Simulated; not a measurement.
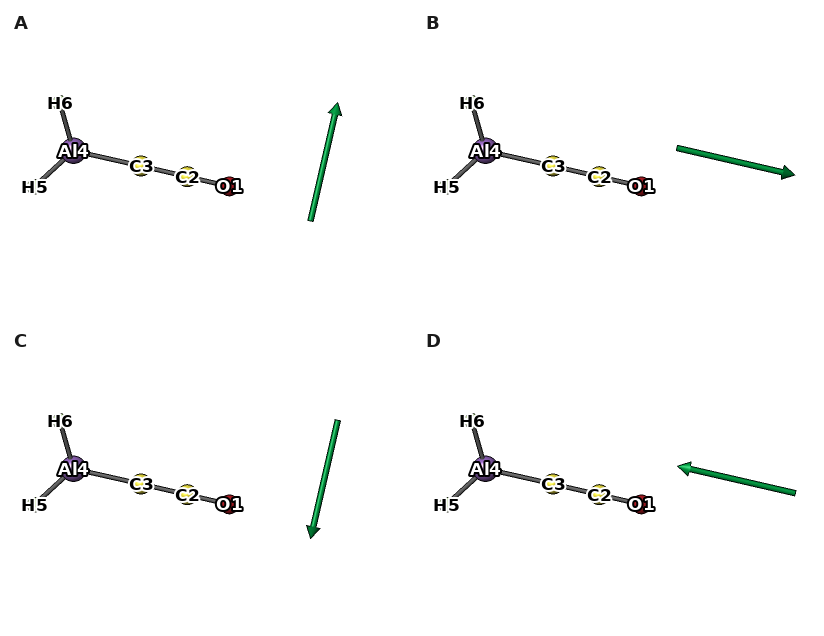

The same molecule four times, each with an arrow. State: neutral, doublet. The geometry was computed by an optimisation with PBE0-D4/def2-TZVP. No frequency run is at hand to confirm it as a minimum. Properties computed with UKS PBE0-D4/def2-TZVP.

### Which arrow points along the dipole moment, from the negative to the positive end?

D. The dipole moment is 1.29 D; it points from the side of O1 to the side of H5, H6 (the outermost atoms at the two ends).

The PBE0-D4/def2-TZVP run behind this (6 atoms in its input) took 43 s of wall time on 2 threads of Arm Neoverse V2. The host was shared, so the time is rough. The program was a development build.
